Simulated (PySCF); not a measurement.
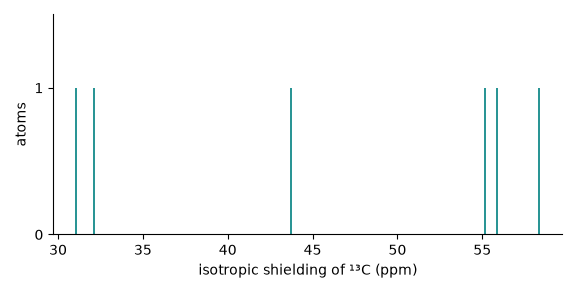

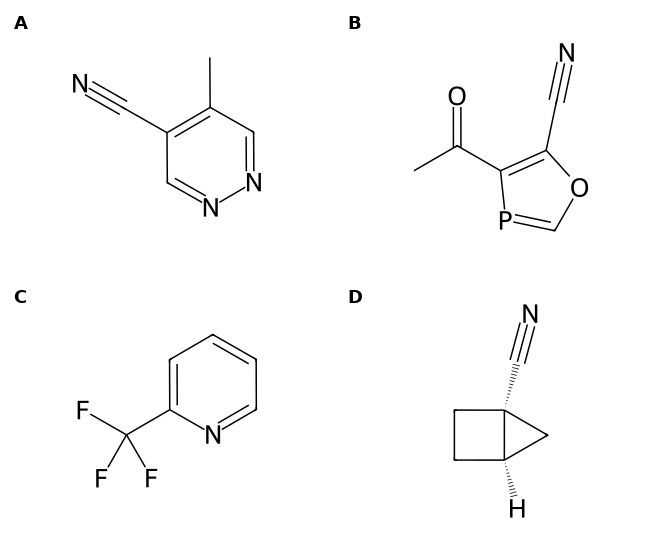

The sticks are computed shieldings of one of the molecules, for one fixed geometry (GFN2-xTB) with near-equal lines merged to their mean. Low shielding means a high chemical shift. Method: GIAO PBE0/pcSseg-1 NMR shielding, non-relativistic, gas phase (PySCF 2.14.0).

### Which molecule gives this pattern?

C, `FC(F)(F)c1ccccn1`. Its 6 C atoms give lines at 31.1, 32.1, 43.7, 55.2, 55.9, 58.4 ppm.

The geometry is semi-empirical. Around P such bond lengths and angles can be off by a tenth of an ångström or more and by several degrees, and values that hang on the shape move with them.

Run times: 4 timed runs behind this (PBE0/pcSseg-1 NMR shielding; inputs of 14 atoms) took 15 to 41 s of wall time each, on one thread (processor not recorded).
